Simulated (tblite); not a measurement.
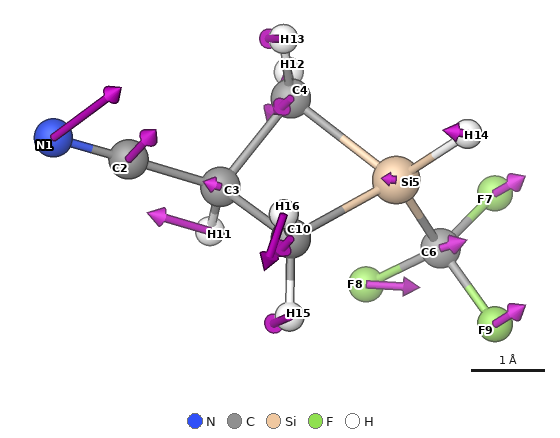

This is a relaxation of C5H6F3NSi. The starting structure is drawn; purple arrows show the displacements, at their true length. The two geometries are superimposed by the best rigid fit.

Style: ball-and-stick. Shown at a tilt.

Level of theory: GFN2-xTB geometry optimisation, gas phase (tblite). 

Q: Atoms of which element are displaced furthest, and by how much?

A: Nitrogen: up to 1.56 Å, against 1.00 Å for hydrogen.

Q: Describe the change and its energy.

A: Over 84 geometry steps the energy falls by 0.668 eV. N1 moves most after the best rigid fit: 1.56 Å. Largest moves by element: N 1.56 Å, H 1.00 Å, C 0.84 Å, F 0.76 Å, Si 0.22 Å. Some distances before and after: Si5–C6 1.800 → 1.949 Å, Si5–H14 1.502 → 1.458 Å, C3–C4 1.592 → 1.554 Å, N1–C2 1.176 → 1.144 Å. Among the angles between lasting bonds that change: C6–Si5–H14 119.0° → 106.1°, C4–Si5–H14 112.9° → 122.2°, C4–C3–C10 94.8° → 100.2°. Among other motions, torsion angles change about C3–C10 by about 45°, C3–C4 by about 45°, Si5–C10 by about 30°.

The GFN2-xTB geometry optimisation behind this (16 atoms in its input) took 0.7 s of wall time on one thread of Arm Neoverse V1, with a peak memory of 0.18 GiB. The host was shared with other jobs, which can slow a run.
